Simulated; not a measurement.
# Distances in 33Al₂O₃–33CaO–33SiO₂ (mol %) glass

A 33Al₂O₃–33CaO–33SiO₂ (mol %) glass at 2.74 g/cm³. 130 atoms were melted at 4500 K with the pair potential of Pedone and co-workers (2006) and cooled to 300 K at 20 K/ps. After that cell and atoms were relaxed with PBE, which took the density from 2.90 to 2.74 g/cm³. g(r) compares the number of pairs at each distance with that of a uniform spread of atoms, here smoothed by 0.09 Å. Other pairs aren't drawn.

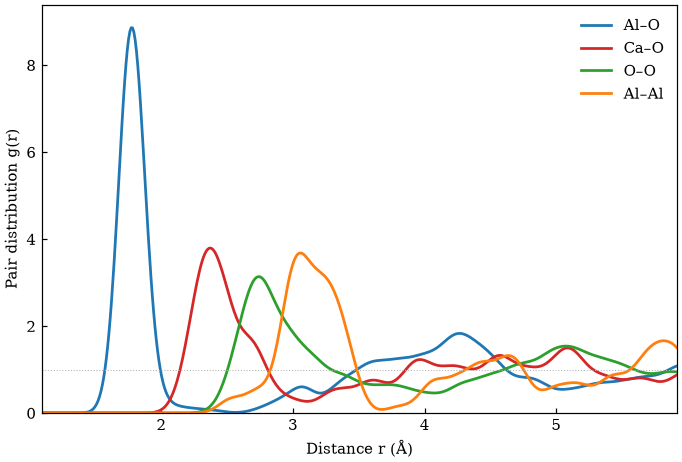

The Al–O bonds average 1.80 Å, with a spread of 0.09 Å. Any cutoff between 2.40 and 2.76 Å counts the same neighbours: 4.15 for each Al atom on average. g(r) of Ca–O peaks at 2.4 Å. Counted to 3.1 Å, a Ca atom has 6.4 O neighbours on average, and 0.1 Å less or more makes that 6.2 or 6.5. Real glass of this kind has fewer aluminium atoms without exactly four oxygens; some of these come from the fast quench. The curves end at 5.9 Å, half the width of the periodic box.

Values given without a source come from calculations.

Cost of the run (cell relaxation, PBE, CaAl2SiO6, 130 atoms, k-mesh 1×1×1, cutoff 420 eV): 7 min of wall time on 4 threads of Arm Neoverse V2, shared host.
